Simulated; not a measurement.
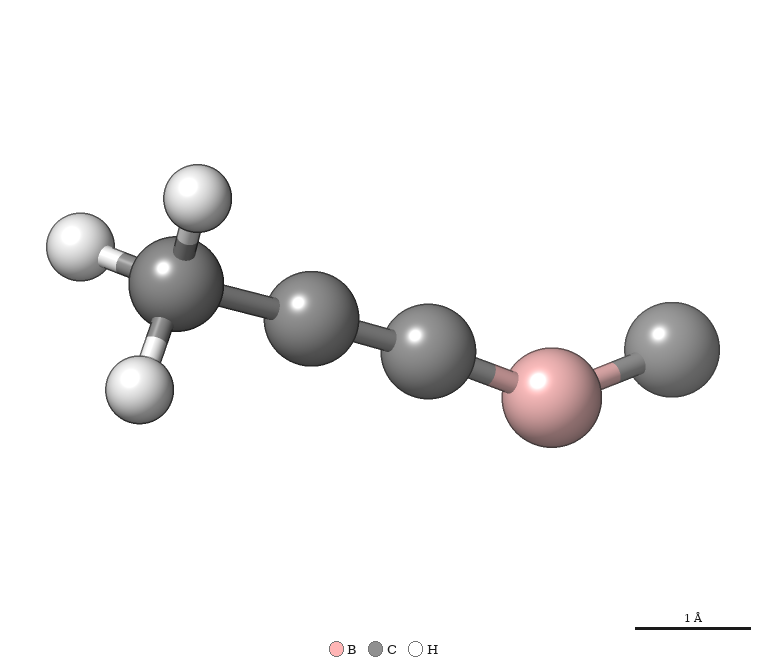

The picture shows the input geometry.

The calculation was set up as follows.

```yaml
crystal:
  periodic: [false, false, false]
  atoms:
    - {symbol: B, position_ang: [-1.897428, -1.442693, -0.659562]}
    - {symbol: C, position_ang: [-3.034361, -2.172317, -0.202243]}
    - {symbol: C, position_ang: [-0.893789, -0.675732, -0.278635]}
    - {symbol: C, position_ang: [0.074572, 0.045909, -0.015141]}
    - {symbol: C, position_ang: [1.201371, 0.888523, 0.258569]}
    - {symbol: H, position_ang: [0.907879, 1.853555, 0.682537]}
    - {symbol: H, position_ang: [1.936592, 0.405299, 0.908953]}
    - {symbol: H, position_ang: [1.705144, 1.097467, -0.694476]}
basis:
  gaussian: {orbitals: def2-SVP}
hamiltonian: {xc: pbe, dispersion: d4}
relax: {f_tol: 0.03, max_steps: 250}
```

It was started with:

```sh
dft run in.yaml --threads 2 --pin off --events-out ev --progress --plain --max-ram 4352MiB
```

Output (its end):

```
mean field -4854.95685925 eV, -178.4163737696 hartree, gradient 5.0e-9 eV, S^2 0.000000; 5 other end points of the search recorded, 0 dependent functions left out
the calculation of the forces begins
reference -4854.95689350 eV, -178.4163750282 hartree; 16, 16 occupied and 69, 69 virtual orbitals, 960 factors
Total energy: -4855.09474624 eV, -178.4214410230 hartree
Atom 0 at    -2.036588    -1.495228    -0.366192 Å, force    -0.012650    -0.009550     0.008263 eV/Å
Atom 1 at    -3.218674    -2.359171    -0.555807 Å, force     0.014513     0.010166    -0.003521 eV/Å
Atom 2 at    -0.882157    -0.647493    -0.152121 Å, force    -0.003523    -0.000033     0.003293 eV/Å
Atom 3 at     0.111651     0.083671     0.036869 Å, force     0.004998     0.001155    -0.012137 eV/Å
Atom 4 at     1.262761     0.928417     0.237328 Å, force     0.012516     0.010142    -0.004097 eV/Å
Atom 5 at     0.989571     1.919062     0.659867 Å, force    -0.003766    -0.004392     0.000999 eV/Å
Atom 6 at     2.027649     0.452547     0.887632 Å, force    -0.004887    -0.002738     0.000667 eV/Å
Atom 7 at     1.745768     1.118206    -0.747574 Å, force    -0.007200    -0.004750     0.006533 eV/Å
Dipole moment:     1.072244     0.782255     0.158809 e Å
```

The calculation behind this (8 atoms in its input) took 30 s on 2 threads of Arm Neoverse V1. The host was shared, and the program was a development build.
